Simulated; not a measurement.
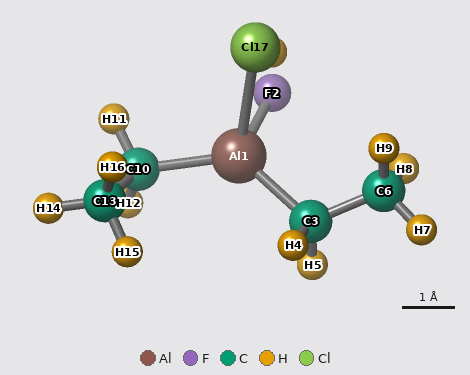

*The structure as given in the input (ball-and-stick view, seen at a tilt; atoms are numbered from 1 in the order of the input). Sticks mark near contacts.*

# Molecular dynamics, with input and output: C4H11AlClF (part 1 of 3)

C4H11AlClF, computed with RKS PBE-D4/6-31G*.

It belongs to a series of runs on one base structure; here: dynamics from the highest image of the converged band. Figures and captions count atoms from 1; the log counts them from 0 in places.

**Input file**
```yaml
crystal:
  periodic: [false, false, false]
  atoms:
    - { symbol: Al, position_ang: [0.016326, 0.154334, -0.209114] }
    - { symbol: F, position_ang: [-0.150974, 0.465814, 1.58169] }
    - { symbol: C, position_ang: [1.800174, 0.641973, -0.881968] }
    - { symbol: H, position_ang: [1.953676, 0.121648, -1.848378] }
    - { symbol: H, position_ang: [1.784851, 1.72093, -1.138576] }
    - { symbol: C, position_ang: [2.974356, 0.345449, 0.071067] }
    - { symbol: H, position_ang: [3.946876, 0.634977, -0.368011] }
    - { symbol: H, position_ang: [2.871971, 0.89189, 1.025164] }
    - { symbol: H, position_ang: [3.032287, -0.729054, 0.317444] }
    - { symbol: C, position_ang: [-1.720058, 0.167053, -1.134254] }
    - { symbol: H, position_ang: [-2.480906, -0.293894, -0.475812] }
    - { symbol: H, position_ang: [-2.04665, 1.217074, -1.273702] }
    - { symbol: C, position_ang: [-1.688598, -0.55884, -2.495402] }
    - { symbol: H, position_ang: [-2.670287, -0.53263, -3.003435] }
    - { symbol: H, position_ang: [-0.955692, -0.105482, -3.186973] }
    - { symbol: H, position_ang: [-1.413065, -1.62257, -2.380715] }
    - { symbol: Cl, position_ang: [0.219094, -2.066384, 0.87181] }
    - { symbol: H, position_ang: [0.006718, -0.826286, 1.656565] }
basis:
  gaussian: { orbitals: "6-31G*" }
hamiltonian:
  xc: pbe
  dispersion: d4
md:
  timestep: 0.5
  n_steps: 200
  ensemble: nve
  temperature: 300.0
  initial_velocities: maxwell_boltzmann
  seed: 11379
```

Run as:
```bash
dft run input.yaml --threads 4 --pin off --max-ram 5120MiB --backend cpu --events-out ev --progress --plain --runs-dir out
```

**Output**
```
Engine: dft, aarch64-unknown-linux-gnu
Functional definition: PBE
  parameter kappa = 0.804
  parameter beta = 0.06672455060314922
  exchange = pbe_x(kappa = kappa, mu = beta*pi^2/3)
  correlation = pbe_c(beta = beta)
1719 factors; their error is unknown
mean field evaluation 1: about -26130.7368 eV, gradient 8.4e1 eV
mean field evaluation 2: about -26103.6859 eV, gradient 1.3e2 eV
mean field evaluation 4: about -26147.5884 eV, gradient 9.7e0 eV
mean field evaluation 8: about -26147.7862 eV, gradient 1.3e-1 eV
mean field evaluation 16: about -26147.6889 eV, gradient 4.9e-4 eV
mean field -26147.68885309 eV, -960.9098418108 hartree, gradient 1.7e-5 eV, S^2 0.000000; 0 other end points of the search recorded, 0 dependent functions left out
the calculation of the forces begins
reference -26147.68889696 eV, -960.9098434233 hartree; 37, 37 occupied and 98, 98 virtual orbitals, 1719 factors
md step     0: t =     0.00 fs  T =   300.0 K  F+E_penalty+E_count = -26148.08539834 eV  E_kin = 0.620448 eV  conserved = -26147.46495035 eV  (30 SCF iters)
these checks for a lower state are left out or cut short: starts, cluster_reference, orbital_swaps, neighbouring_geometries, increment
1719 factors; their error is unknown
mean field -26147.67911109 eV, -960.9094837992 hartree, gradient 2.3e-5 eV, S^2 0.000000; 0 other end points of the search recorded, 0 dependent functions left out
the calculation of the forces begins
reference -26147.67915505 eV, -960.9094854147 hartree; 37, 37 occupied and 98, 98 virtual orbitals, 1719 factors
md step     1: t =     0.50 fs  T =   295.2 K  F+E_penalty+E_count = -26148.07540750 eV  E_kin = 0.610607 eV  conserved = -26147.46480030 eV  (30 SCF iters)
[... from here on the SCF iterations and repeated set-up lines of each step are left out, up to the last step ...]
md step     2: t =     1.00 fs  T =   281.9 K  F+E_penalty+E_count = -26148.04752011 eV  E_kin = 0.583102 eV  conserved = -26147.46441764 eV  (30 SCF iters)
md step     3: t =     1.50 fs  T =   262.9 K  F+E_penalty+E_count = -26148.00768365 eV  E_kin = 0.543769 eV  conserved = -26147.46391504 eV  (30 SCF iters)
md step     4: t =     2.00 fs  T =   241.9 K  F+E_penalty+E_count = -26147.96373732 eV  E_kin = 0.500300 eV  conserved = -26147.46343777 eV  (30 SCF iters)
md step     5: t =     2.50 fs  T =   222.4 K  F+E_penalty+E_count = -26147.92315296 eV  E_kin = 0.460037 eV  conserved = -26147.46311625 eV  (30 SCF iters)
md step     6: t =     3.00 fs  T =   206.9 K  F+E_penalty+E_count = -26147.89100947 eV  E_kin = 0.427989 eV  conserved = -26147.46302033 eV  (30 SCF iters)
md step     7: t =     3.50 fs  T =   196.2 K  F+E_penalty+E_count = -26147.86889712 eV  E_kin = 0.405760 eV  conserved = -26147.46313753 eV  (30 SCF iters)
md step     8: t =     4.00 fs  T =   189.4 K  F+E_penalty+E_count = -26147.85507384 eV  E_kin = 0.391684 eV  conserved = -26147.46338947 eV  (31 SCF iters)
md step     9: t =     4.50 fs  T =   184.7 K  F+E_penalty+E_count = -26147.84565064 eV  E_kin = 0.381980 eV  conserved = -26147.46367089 eV  (31 SCF iters)
md step    10: t =     5.00 fs  T =   180.0 K  F+E_penalty+E_count = -26147.83622491 eV  E_kin = 0.372337 eV  conserved = -26147.46388836 eV  (31 SCF iters)
md step    11: t =     5.50 fs  T =   173.8 K  F+E_penalty+E_count = -26147.82337354 eV  E_kin = 0.359395 eV  conserved = -26147.46397857 eV  (31 SCF iters)
md step    12: t =     6.00 fs  T =   165.3 K  F+E_penalty+E_count = -26147.80567912 eV  E_kin = 0.341765 eV  conserved = -26147.46391456 eV  (31 SCF iters)
md step    13: t =     6.50 fs  T =   155.0 K  F+E_penalty+E_count = -26147.78418933 eV  E_kin = 0.320487 eV  conserved = -26147.46370256 eV  (31 SCF iters)
md step    14: t =     7.00 fs  T =   144.5 K  F+E_penalty+E_count = -26147.76230422 eV  E_kin = 0.298917 eV  conserved = -26147.46338712 eV  (31 SCF iters)
md step    15: t =     7.50 fs  T =   136.3 K  F+E_penalty+E_count = -26147.74503227 eV  E_kin = 0.281978 eV  conserved = -26147.46305466 eV  (31 SCF iters)
md step    16: t =     8.00 fs  T =   132.9 K  F+E_penalty+E_count = -26147.73759599 eV  E_kin = 0.274775 eV  conserved = -26147.46282131 eV  (31 SCF iters)
md step    17: t =     8.50 fs  T =   135.8 K  F+E_penalty+E_count = -26147.74361312 eV  E_kin = 0.280819 eV  conserved = -26147.46279433 eV  (31 SCF iters)
md step    18: t =     9.00 fs  T =   145.3 K  F+E_penalty+E_count = -26147.76345230 eV  E_kin = 0.300432 eV  conserved = -26147.46302038 eV  (31 SCF iters)
md step    19: t =     9.50 fs  T =   159.6 K  F+E_penalty+E_count = -26147.79353723 eV  E_kin = 0.330084 eV  conserved = -26147.46345358 eV  (32 SCF iters)
md step    20: t =    10.00 fs  T =   175.6 K  F+E_penalty+E_count = -26147.82707461 eV  E_kin = 0.363108 eV  conserved = -26147.46396634 eV  (31 SCF iters)
md step    21: t =    10.50 fs  T =   189.4 K  F+E_penalty+E_count = -26147.85602496 eV  E_kin = 0.391624 eV  conserved = -26147.46440086 eV  (31 SCF iters)
md step    22: t =    11.00 fs  T =   197.7 K  F+E_penalty+E_count = -26147.87354928 eV  E_kin = 0.408921 eV  conserved = -26147.46462854 eV  (30 SCF iters)
md step    23: t =    11.50 fs  T =   198.9 K  F+E_penalty+E_count = -26147.87602725 eV  E_kin = 0.411439 eV  conserved = -26147.46458793 eV  (31 SCF iters)
md step    24: t =    12.00 fs  T =   193.3 K  F+E_penalty+E_count = -26147.86402367 eV  E_kin = 0.399722 eV  conserved = -26147.46430124 eV  (31 SCF iters)
md step    25: t =    12.50 fs  T =   182.8 K  F+E_penalty+E_count = -26147.84196783 eV  E_kin = 0.378107 eV  conserved = -26147.46386086 eV  (31 SCF iters)
md step    26: t =    13.00 fs  T =   170.8 K  F+E_penalty+E_count = -26147.81670188 eV  E_kin = 0.353297 eV  conserved = -26147.46340466 eV  (31 SCF iters)
md step    27: t =    13.50 fs  T =   160.7 K  F+E_penalty+E_count = -26147.79533478 eV  E_kin = 0.332264 eV  conserved = -26147.46307047 eV  (31 SCF iters)
md step    28: t =    14.00 fs  T =   154.8 K  F+E_penalty+E_count = -26147.78309960 eV  E_kin = 0.320151 eV  conserved = -26147.46294862 eV  (31 SCF iters)
md step    29: t =    14.50 fs  T =   154.2 K  F+E_penalty+E_count = -26147.78194705 eV  E_kin = 0.318896 eV  conserved = -26147.46305061 eV  (31 SCF iters)
md step    30: t =    15.00 fs  T =   158.1 K  F+E_penalty+E_count = -26147.79033794 eV  E_kin = 0.327023 eV  conserved = -26147.46331534 eV  (31 SCF iters)
md step    31: t =    15.50 fs  T =   164.7 K  F+E_penalty+E_count = -26147.80417089 eV  E_kin = 0.340530 eV  conserved = -26147.46364085 eV  (31 SCF iters)
md step    32: t =    16.00 fs  T =   171.4 K  F+E_penalty+E_count = -26147.81835389 eV  E_kin = 0.354428 eV  conserved = -26147.46392632 eV  (31 SCF iters)
md step    33: t =    16.50 fs  T =   176.1 K  F+E_penalty+E_count = -26147.82839993 eV  E_kin = 0.364303 eV  conserved = -26147.46409730 eV  (31 SCF iters, 3 dispersion substeps)
md step    34: t =    17.00 fs  T =   177.7 K  F+E_penalty+E_count = -26147.83163236 eV  E_kin = 0.367518 eV  conserved = -26147.46411437 eV  (31 SCF iters, 3 dispersion substeps)
md step    35: t =    17.50 fs  T =   175.9 K  F+E_penalty+E_count = -26147.82784183 eV  E_kin = 0.363871 eV  conserved = -26147.46397067 eV  (31 SCF iters, 3 dispersion substeps)
md step    36: t =    18.00 fs  T =   172.0 K  F+E_penalty+E_count = -26147.81937892 eV  E_kin = 0.355682 eV  conserved = -26147.46369719 eV  (31 SCF iters, 3 dispersion substeps)
md step    37: t =    18.50 fs  T =   167.9 K  F+E_penalty+E_count = -26147.81062999 eV  E_kin = 0.347263 eV  conserved = -26147.46336673 eV  (30 SCF iters, 3 dispersion substeps)
md step    38: t =    19.00 fs  T =   166.2 K  F+E_penalty+E_count = -26147.80682992 eV  E_kin = 0.343742 eV  conserved = -26147.46308832 eV  (30 SCF iters, 3 dispersion substeps)
md step    39: t =    19.50 fs  T =   168.9 K  F+E_penalty+E_count = -26147.81233916 eV  E_kin = 0.349362 eV  conserved = -26147.46297683 eV  (31 SCF iters, 3 dispersion substeps)
md step    40: t =    20.00 fs  T =   176.9 K  F+E_penalty+E_count = -26147.82887167 eV  E_kin = 0.365768 eV  conserved = -26147.46310352 eV  (31 SCF iters, 3 dispersion substeps)
md step    41: t =    20.50 fs  T =   189.0 K  F+E_penalty+E_count = -26147.85442488 eV  E_kin = 0.390970 eV  conserved = -26147.46345439 eV  (31 SCF iters, 3 dispersion substeps)
md step    42: t =    21.00 fs  T =   202.9 K  F+E_penalty+E_count = -26147.88351893 eV  E_kin = 0.419591 eV  conserved = -26147.46392753 eV  (31 SCF iters, 3 dispersion substeps)
md step    43: t =    21.50 fs  T =   214.9 K  F+E_penalty+E_count = -26147.90877192 eV  E_kin = 0.444398 eV  conserved = -26147.46437412 eV  (31 SCF iters, 3 dispersion substeps)
md step    44: t =    22.00 fs  T =   221.7 K  F+E_penalty+E_count = -26147.92320380 eV  E_kin = 0.458547 eV  conserved = -26147.46465669 eV  (31 SCF iters, 3 dispersion substeps)
md step    45: t =    22.50 fs  T =   221.3 K  F+E_penalty+E_count = -26147.92239337 eV  E_kin = 0.457702 eV  conserved = -26147.46469179 eV  (30 SCF iters, 3 dispersion substeps)
md step    46: t =    23.00 fs  T =   213.4 K  F+E_penalty+E_count = -26147.90579605 eV  E_kin = 0.441325 eV  conserved = -26147.46447114 eV  (31 SCF iters, 3 dispersion substeps)
md step    47: t =    23.50 fs  T =   199.6 K  F+E_penalty+E_count = -26147.87688650 eV  E_kin = 0.412828 eV  conserved = -26147.46405885 eV  (31 SCF iters, 3 dispersion substeps)
md step    48: t =    24.00 fs  T =   183.0 K  F+E_penalty+E_count = -26147.84214236 eV  E_kin = 0.378567 eV  conserved = -26147.46357572 eV  (31 SCF iters, 3 dispersion substeps)
md step    49: t =    24.50 fs  T =   167.3 K  F+E_penalty+E_count = -26147.80915088 eV  E_kin = 0.345988 eV  conserved = -26147.46316302 eV  (31 SCF iters, 3 dispersion substeps)
md step    50: t =    25.00 fs  T =   155.4 K  F+E_penalty+E_count = -26147.78439871 eV  E_kin = 0.321462 eV  conserved = -26147.46293680 eV  (30 SCF iters, 3 dispersion substeps)
md step    51: t =    25.50 fs  T =   149.2 K  F+E_penalty+E_count = -26147.77146626 eV  E_kin = 0.308520 eV  conserved = -26147.46294609 eV  (31 SCF iters, 3 dispersion substeps)
md step    52: t =    26.00 fs  T =   148.5 K  F+E_penalty+E_count = -26147.77025759 eV  E_kin = 0.307099 eV  conserved = -26147.46315860 eV  (31 SCF iters, 3 dispersion substeps)
md step    53: t =    26.50 fs  T =   151.8 K  F+E_penalty+E_count = -26147.77747953 eV  E_kin = 0.313997 eV  conserved = -26147.46348262 eV  (31 SCF iters, 3 dispersion substeps)
md step    54: t =    27.00 fs  T =   156.8 K  F+E_penalty+E_count = -26147.78805483 eV  E_kin = 0.324247 eV  conserved = -26147.46380776 eV  (31 SCF iters, 3 dispersion substeps)
md step    55: t =    27.50 fs  T =   160.9 K  F+E_penalty+E_count = -26147.79685302 eV  E_kin = 0.332812 eV  conserved = -26147.46404139 eV  (31 SCF iters, 3 dispersion substeps)
md step    56: t =    28.00 fs  T =   162.5 K  F+E_penalty+E_count = -26147.80017622 eV  E_kin = 0.336050 eV  conserved = -26147.46412576 eV  (31 SCF iters, 3 dispersion substeps)
md step    57: t =    28.50 fs  T =   160.9 K  F+E_penalty+E_count = -26147.79670914 eV  E_kin = 0.332669 eV  conserved = -26147.46404034 eV  (31 SCF iters, 3 dispersion substeps)
md step    58: t =    29.00 fs  T =   156.7 K  F+E_penalty+E_count = -26147.78786449 eV  E_kin = 0.324065 eV  conserved = -26147.46379977 eV  (31 SCF iters, 3 dispersion substeps)
md step    59: t =    29.50 fs  T =   151.9 K  F+E_penalty+E_count = -26147.77751759 eV  E_kin = 0.314058 eV  conserved = -26147.46346006 eV  (31 SCF iters, 3 dispersion substeps)
md step    60: t =    30.00 fs  T =   148.9 K  F+E_penalty+E_count = -26147.77107805 eV  E_kin = 0.307960 eV  conserved = -26147.46311848 eV  (31 SCF iters, 3 dispersion substeps)
md step    61: t =    30.50 fs  T =   150.4 K  F+E_penalty+E_count = -26147.77393180 eV  E_kin = 0.311037 eV  conserved = -26147.46289463 eV  (31 SCF iters, 3 dispersion substeps)
md step    62: t =    31.00 fs  T =   158.0 K  F+E_penalty+E_count = -26147.78956555 eV  E_kin = 0.326676 eV  conserved = -26147.46288907 eV  (31 SCF iters, 3 dispersion substeps)
md step    63: t =    31.50 fs  T =   171.6 K  F+E_penalty+E_count = -26147.81802007 eV  E_kin = 0.354885 eV  conserved = -26147.46313533 eV  (31 SCF iters, 3 dispersion substeps)
md step    64: t =    32.00 fs  T =   189.5 K  F+E_penalty+E_count = -26147.85539190 eV  E_kin = 0.391815 eV  conserved = -26147.46357643 eV  (31 SCF iters, 3 dispersion substeps)
md step    65: t =    32.50 fs  T =   208.2 K  F+E_penalty+E_count = -26147.89472325 eV  E_kin = 0.430638 eV  conserved = -26147.46408524 eV  (31 SCF iters, 3 dispersion substeps)
md step    66: t =    33.00 fs  T =   224.1 K  F+E_penalty+E_count = -26147.92798061 eV  E_kin = 0.463468 eV  conserved = -26147.46451238 eV  (31 SCF iters, 3 dispersion substeps)
md step    67: t =    33.50 fs  T =   233.8 K  F+E_penalty+E_count = -26147.94837724 eV  E_kin = 0.483637 eV  conserved = -26147.46473992 eV  (31 SCF iters, 3 dispersion substeps)
md step    68: t =    34.00 fs  T =   235.7 K  F+E_penalty+E_count = -26147.95224305 eV  E_kin = 0.487532 eV  conserved = -26147.46471119 eV  (31 SCF iters, 3 dispersion substeps)
md step    69: t =    34.50 fs  T =   229.9 K  F+E_penalty+E_count = -26147.93993348 eV  E_kin = 0.475491 eV  conserved = -26147.46444251 eV  (31 SCF iters, 3 dispersion substeps)
md step    70: t =    35.00 fs  T =   218.3 K  F+E_penalty+E_count = -26147.91558530 eV  E_kin = 0.451568 eV  conserved = -26147.46401731 eV  (31 SCF iters, 3 dispersion substeps)
md step    71: t =    35.50 fs  T =   204.2 K  F+E_penalty+E_count = -26147.88580922 eV  E_kin = 0.422245 eV  conserved = -26147.46356409 eV  (30 SCF iters, 3 dispersion substeps)
md step    72: t =    36.00 fs  T =   190.7 K  F+E_penalty+E_count = -26147.85767840 eV  E_kin = 0.394461 eV  conserved = -26147.46321711 eV  (30 SCF iters, 3 dispersion substeps)
md step    73: t =    36.50 fs  T =   180.6 K  F+E_penalty+E_count = -26147.83663626 eV  E_kin = 0.373566 eV  conserved = -26147.46306978 eV  (30 SCF iters, 3 dispersion substeps)
md step    74: t =    37.00 fs  T =   175.0 K  F+E_penalty+E_count = -26147.82504598 eV  E_kin = 0.361907 eV  conserved = -26147.46313873 eV  (31 SCF iters, 3 dispersion substeps)
md step    75: t =    37.50 fs  T =   173.4 K  F+E_penalty+E_count = -26147.82189190 eV  E_kin = 0.358524 eV  conserved = -26147.46336828 eV  (31 SCF iters, 3 dispersion substeps)
md step    76: t =    38.00 fs  T =   174.0 K  F+E_penalty+E_count = -26147.82361724 eV  E_kin = 0.359957 eV  conserved = -26147.46366074 eV  (31 SCF iters, 3 dispersion substeps)
md step    77: t =    38.50 fs  T =   174.9 K  F+E_penalty+E_count = -26147.82563258 eV  E_kin = 0.361715 eV  conserved = -26147.46391766 eV  (31 SCF iters, 3 dispersion substeps)
md step    78: t =    39.00 fs  T =   174.0 K  F+E_penalty+E_count = -26147.82387491 eV  E_kin = 0.359809 eV  conserved = -26147.46406626 eV  (31 SCF iters, 3 dispersion substeps)
md step    79: t =    39.50 fs  T =   170.2 K  F+E_penalty+E_count = -26147.81598745 eV  E_kin = 0.351920 eV  conserved = -26147.46406778 eV  (31 SCF iters, 3 dispersion substeps)
md step    80: t =    40.00 fs  T =   163.5 K  F+E_penalty+E_count = -26147.80196043 eV  E_kin = 0.338043 eV  conserved = -26147.46391720 eV  (30 SCF iters, 3 dispersion substeps)
md step    81: t =    40.50 fs  T =   155.0 K  F+E_penalty+E_count = -26147.78420908 eV  E_kin = 0.320564 eV  conserved = -26147.46364505 eV  (31 SCF iters, 3 dispersion substeps)
md step    82: t =    41.00 fs  T =   146.9 K  F+E_penalty+E_count = -26147.76705267 eV  E_kin = 0.303729 eV  conserved = -26147.46332324 eV  (31 SCF iters, 3 dispersion substeps)
md step    83: t =    41.50 fs  T =   141.4 K  F+E_penalty+E_count = -26147.75555301 eV  E_kin = 0.292497 eV  conserved = -26147.46305581 eV  (31 SCF iters, 3 dispersion substeps)
md step    84: t =    42.00 fs  T =   140.7 K  F+E_penalty+E_count = -26147.75387193 eV  E_kin = 0.290923 eV  conserved = -26147.46294934 eV  (31 SCF iters, 3 dispersion substeps)
md step    85: t =    42.50 fs  T =   145.3 K  F+E_penalty+E_count = -26147.76363174 eV  E_kin = 0.300566 eV  conserved = -26147.46306537 eV  (31 SCF iters, 3 dispersion substeps)
md step    86: t =    43.00 fs  T =   154.5 K  F+E_penalty+E_count = -26147.78298231 eV  E_kin = 0.319596 eV  conserved = -26147.46338622 eV  (31 SCF iters, 3 dispersion substeps)
md step    87: t =    43.50 fs  T =   165.9 K  F+E_penalty+E_count = -26147.80688583 eV  E_kin = 0.343068 eV  conserved = -26147.46381800 eV  (31 SCF iters, 3 dispersion substeps)
md step    88: t =    44.00 fs  T =   176.2 K  F+E_penalty+E_count = -26147.82858410 eV  E_kin = 0.364358 eV  conserved = -26147.46422577 eV  (31 SCF iters, 3 dispersion substeps)
md step    89: t =    44.50 fs  T =   182.4 K  F+E_penalty+E_count = -26147.84169150 eV  E_kin = 0.377207 eV  conserved = -26147.46448486 eV  (31 SCF iters, 3 dispersion substeps)
md step    90: t =    45.00 fs  T =   182.6 K  F+E_penalty+E_count = -26147.84215038 eV  E_kin = 0.377633 eV  conserved = -26147.46451770 eV  (31 SCF iters, 3 dispersion substeps)
md step    91: t =    45.50 fs  T =   176.6 K  F+E_penalty+E_count = -26147.82945462 eV  E_kin = 0.365142 eV  conserved = -26147.46431310 eV  (31 SCF iters, 3 dispersion substeps)
md step    92: t =    46.00 fs  T =   165.8 K  F+E_penalty+E_count = -26147.80682993 eV  E_kin = 0.342902 eV  conserved = -26147.46392749 eV  (31 SCF iters, 3 dispersion substeps)
md step    93: t =    46.50 fs  T =   153.2 K  F+E_penalty+E_count = -26147.78033318 eV  E_kin = 0.316859 eV  conserved = -26147.46347389 eV  (31 SCF iters, 3 dispersion substeps)
md step    94: t =    47.00 fs  T =   142.2 K  F+E_penalty+E_count = -26147.75707856 eV  E_kin = 0.293990 eV  conserved = -26147.46308871 eV  (31 SCF iters, 3 dispersion substeps)
md step    95: t =    47.50 fs  T =   135.5 K  F+E_penalty+E_count = -26147.74310024 eV  E_kin = 0.280212 eV  conserved = -26147.46288812 eV  (31 SCF iters, 3 dispersion substeps)
md step    96: t =    48.00 fs  T =   134.7 K  F+E_penalty+E_count = -26147.74155809 eV  E_kin = 0.278636 eV  conserved = -26147.46292239 eV  (31 SCF iters, 3 dispersion substeps)
md step    97: t =    48.50 fs  T =   139.6 K  F+E_penalty+E_count = -26147.75194879 eV  E_kin = 0.288788 eV  conserved = -26147.46316124 eV  (31 SCF iters, 3 dispersion substeps)
md step    98: t =    49.00 fs  T =   148.5 K  F+E_penalty+E_count = -26147.77056271 eV  E_kin = 0.307050 eV  conserved = -26147.46351257 eV  (31 SCF iters, 3 dispersion substeps)
md step    99: t =    49.50 fs  T =   158.6 K  F+E_penalty+E_count = -26147.79190696 eV  E_kin = 0.328045 eV  conserved = -26147.46386232 eV  (30 SCF iters, 3 dispersion substeps)
md step   100: t =    50.00 fs  T =   167.5 K  F+E_penalty+E_count = -26147.81049298 eV  E_kin = 0.346382 eV  conserved = -26147.46411092 eV  (31 SCF iters, 3 dispersion substeps)
md step   101: t =    50.50 fs  T =   173.2 K  F+E_penalty+E_count = -26147.82241913 eV  E_kin = 0.358225 eV  conserved = -26147.46419422 eV  (30 SCF iters, 3 dispersion substeps)
md step   102: t =    51.00 fs  T =   175.2 K  F+E_penalty+E_count = -26147.82640592 eV  E_kin = 0.362315 eV  conserved = -26147.46409132 eV  (30 SCF iters, 3 dispersion substeps)
md step   103: t =    51.50 fs  T =   174.2 K  F+E_penalty+E_count = -26147.82413644 eV  E_kin = 0.360310 eV  conserved = -26147.46382638 eV  (31 SCF iters, 3 dispersion substeps)
md step   104: t =    52.00 fs  T =   172.3 K  F+E_penalty+E_count = -26147.81983798 eV  E_kin = 0.356364 eV  conserved = -26147.46347386 eV  (31 SCF iters, 3 dispersion substeps)
```

A run of the PBE-D4/6-31G* dynamics calculation behind this (18 atoms in its input) took 8.5 min (wall time) on 4 threads of Arm Neoverse V1, with a peak memory of 0.21 GiB. The host was shared with other jobs. The program was a development build.
